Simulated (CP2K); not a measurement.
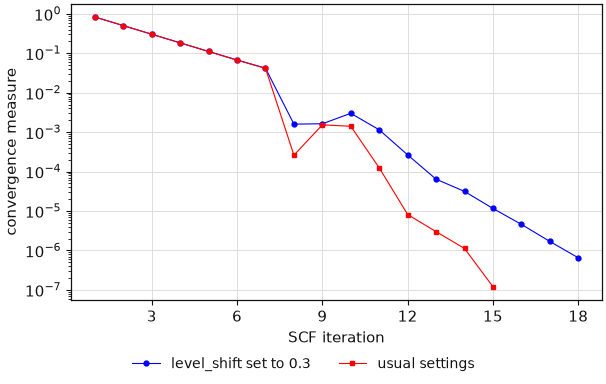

Two SCF runs that differ in one setting.
System: butylcyclohexane (SMILES CCCCC1CCCCC1).
Method: RHF MNDO in CP2K.

How did each SCF end?

“usual settings” converged in 15 iterations. “level_shift set to 0.3” converged in 18 iterations. A level shift pushes the empty orbitals up, which shortens each step: safer, but slower. Both end at the same energy within 1 meV.

Timing: of two timed runs behind this (inputs of 30 atoms), the shorter took 0.95 s of wall time and the longer 1.2 s, on one thread of Intel Xeon Platinum 8488C (Sapphire Rapids). The hosts were shared with other jobs.
